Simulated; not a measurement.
# Predicting a coupling of 1 ML Cr on Cu(111), fcc site, 2 substrate layers from a short series in in-plane strain

One exchange coupling of 1 ML Cr on Cu(111), fcc site, 2 substrate layers was computed for several values of in-plane strain. Fit a simple law to all rows but one, and predict the row left out.

Main program and level: unnamed code; PBE; plane-wave spin-polarised DFT, collinear, PAW, exchange couplings from one run's states; PAW set soft_1.

In doubt: couplings from runs with rigid moments are approximate, which bears on exchange couplings and what follows from them.

## (1) Starting point

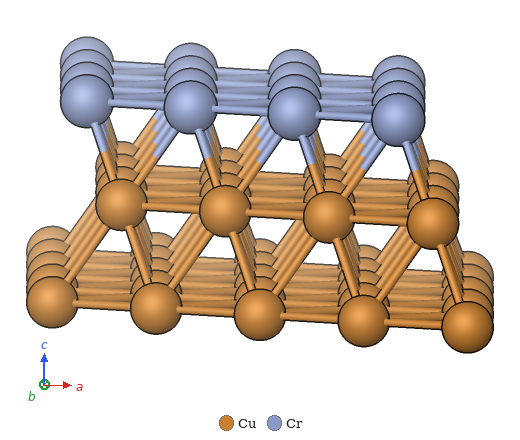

The cell as given, nearly edge on (copper orange, chromium light blue). 4×2×1 cells are drawn. Some periodic images of atoms are drawn too.

The cell holds 6 atoms: 4 Cu and 2 Cr. Its edges and angles: a = 2.556 Å, b = 5.112 Å, c = 18.177 Å, α = 90.0°, β = 90.0°, γ = 120.0°. pseudomorphic film on a typed substrate lattice, hard-sphere layer spacings, unrelaxed, 14 A of vacuum. Vacuum lies along c.

## (2) The reference run

input.yaml reads:

```yaml
crystal:
  lattice:
    - [2.556191, 0.0, 0.0]
    - [-2.556192, 4.427452, 0.0]
    - [0.0, 0.0, 18.176575]
  atoms:
    - { symbol: Cu, position: [0.0, 0.0, 0.385111] }
    - { symbol: Cu, position: [0.0, 0.5, 0.385111] }
    - { symbol: Cu, position: [0.666667, 0.1666665, 0.499936] }
    - { symbol: Cu, position: [0.666667, 0.6666665, 0.499936] }
    - { symbol: Cr, position: [0.333333, 0.3333335, 0.614889], spin: 2.3 }
    - { symbol: Cr, position: [0.333333, 0.8333335, 0.614889], spin: -2.3 }
magnetization:
  spin_polarized: true
kpoints:
  mp_grid: { grid: [16, 8, 1] }
  band_path:
    path:
      - [0.0, 0.0, 0.0]
      - [-0.5, 0.5, 0.0]
      - [-0.4999999348, -6.52e-08, 0.0]
      - [6.52e-08, -0.5000000652, 0.0]
      - [0.0, 0.0, 0.0]
    npoints: 11
hamiltonian:
  xc: pbe
  pseudopotentials: { kind: paw, paw: { folder: soft_1 } }
scf:
  occupations: { method: fermi_dirac, width: 0.1 }
  lower_state_search: "off"
output:
  write_bands: true
  eigenstates:
    nscf_kmesh: { grid: [26, 13, 1] }
    top_band: c78
    exchange_couplings: { magnetic: [{ species: Cr }], moments: rigid }
checkpoint:
  read: ground.run
```

Started as:

```console
$ dft run input.yaml --threads 4 --pin off --max-ram 8192MiB --backend cpu --events-out ev --progress --plain --runs-dir out
```

Numbers of over 12 decimals in the logs are rounded to 6 here.

Output:

```text
[...]
k-point 0 ↑: bands = [... 48 lower, 1.5579, 1.7935, 2.5254, 2.7550, 2.8521, 3.1406, 3.2076, 3.9703, ... 10 higher]
  k-point 1 ↑: bands = [... 48 lower, 1.5045, 1.8419, 2.2767, 2.5884, 2.9034, 3.0580, 3.2128, 3.6968, ... 10 higher]
  k-point 2 ↑: bands = [... 48 lower, 1.3572, 1.5474, 2.1177, 2.5887, 2.7574, 3.0242, 3.2255, 3.3576, ... 10 higher]
  k-point 40 ↓: bands = [... 48 lower, 2.2794, 2.3047, 2.3699, 2.7203, 3.2011, 3.6219, 4.3508, 4.6814, ... 10 higher]
[key lines of the parts left out:]
SCF converged after 3 iterations
Magnetization: -0.0000 μB (52.0000 up, 52.0000 down)
Free energy (F): -33252.393023 eV
Fermi energy:    2.876776 eV
```

It took 3.9 min on 4 threads of Arm Neoverse V2, shared host; peak memory 2.6 GiB.

The state is antiferromagnetic, the couplings are taken by the formula for rigid moments, and E = −Σ J_ij e_i·e_j over ordered pairs of unit vectors. The series follows the Cr–Cr pairs at 2.56 Å that are the strongest in this run. The other runs scale the plane of the sheet and the atoms with it by 1 + ε, without relaxing, and converge the same order anew.

## (3) The series

| strain ε (%) | J (meV) | mean-field temperature (K) | largest moment (μB) | cheapest rotation on the mesh | gap |
| --- | --- | --- | --- | --- | --- |
| -4 | -18.35 | 429 | 1.37 | negative | none |
| -2 | ? | ? | ? | ? | ? |
| 0 | -41.2 | 989 | 2.30 | negative | none |
| +2 | -50.83 | 1229 | 2.70 | negative | none |
| +4 | -53.65 | 1286 | 2.97 | negative | none |

The cheapest rotation is the lowest energy of a small turn of the moments; a negative one marks a state that is not the lowest by its couplings. Wanted: J at strain ε = -2 %.

## (4) The fit

J is a net of several terms, and no law is assured; as a first guess try a power of the distance, |J| ∝ d^(−n), a straight line of ln|J| against ln(1 + ε): ln|J| = a + b ln(1 + ε), with n = −b.

| x = ln(1 + ε) | y = ln\|J\| | x − x̄ | y − ȳ | fit |
| --- | --- | --- | --- | --- |
| -0.04082 | 2.910 | -0.0454 | -0.725 | 3.001 |
| 0 | 3.718 | -0.00455 | 0.0837 | 3.571 |
| 0.01980 | 3.928 | 0.0153 | 0.294 | 3.848 |
| 0.03922 | 3.982 | 0.0347 | 0.348 | 4.119 |

With x̄ = 0.004550 and ȳ = 3.635, least squares gives b = Σ(x − x̄)(y − ȳ)/Σ(x − x̄)² = 13.96 and a = ȳ − b x̄ = 3.571. At x = -0.02020 the line gives y = 3.289, so J = -26.8 meV.

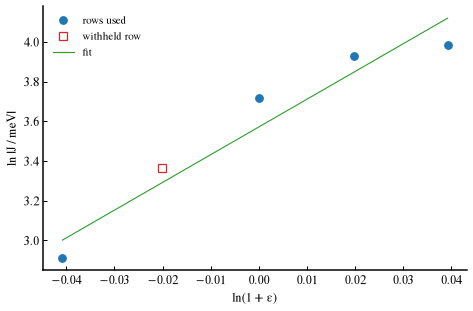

The straight-line fit, with the withheld run beside it.

## (5) Outcome

```
J predicted by the fit                     : -26.8 meV
J of the withheld run                      : -28.9 meV
mean-field temperature of the withheld run : 668 K
largest moment of the withheld run         : 1.84 μB
its cheapest rotation and gap              : negative, none
```

What this shows: The fit predicts -26.8 meV, and the withheld run gave -28.9 meV: a miss of 7.0 %. The line holds the rows used within 15 % of J, so the simple law is only rough over this range. No exponent is read from so poor a fit. In 5 of the 5 runs the program gave no Tyablikov temperature (state not lowest). In every row the state is not the lowest by its own couplings, so another order may lie lower. At -4, -2 and +2 another pair is stronger than the one followed. Where the cheapest rotation is negative the state is not the lowest by its own couplings, or nearly so, and the mean-field temperature can be that of another order; the fit is made on J alone. At constrained moments the reference run gives -49.2 meV for these pairs.

Caveats: Computed site moments are counted inside spheres whose size follows the cell. Couplings at rigid moments can miss size and sign. Atoms were strained with the cell and not relaxed. Temperatures are mean-field values for classical spins, which lie above the model's own transition. The program's own search for lower states was off in the run that this rests on.

[Logs and program files are shortened in this print: banners, set-up blocks, solver, clock and traceback lines can be left out without a mark of their own.]

[Logs are printed without paths, hosts, clocks, repeated set-up lines and the standing remarks that a program may print on its own settings, such as how far it seeks lower states.]

[Hosts, paths, dates, database ids (printed as entryN), source tags and the programs' standing remarks are cut or masked in the printed files.]

[Where a cell is said to come from a database of computed structures, the database is the Materials Project.]
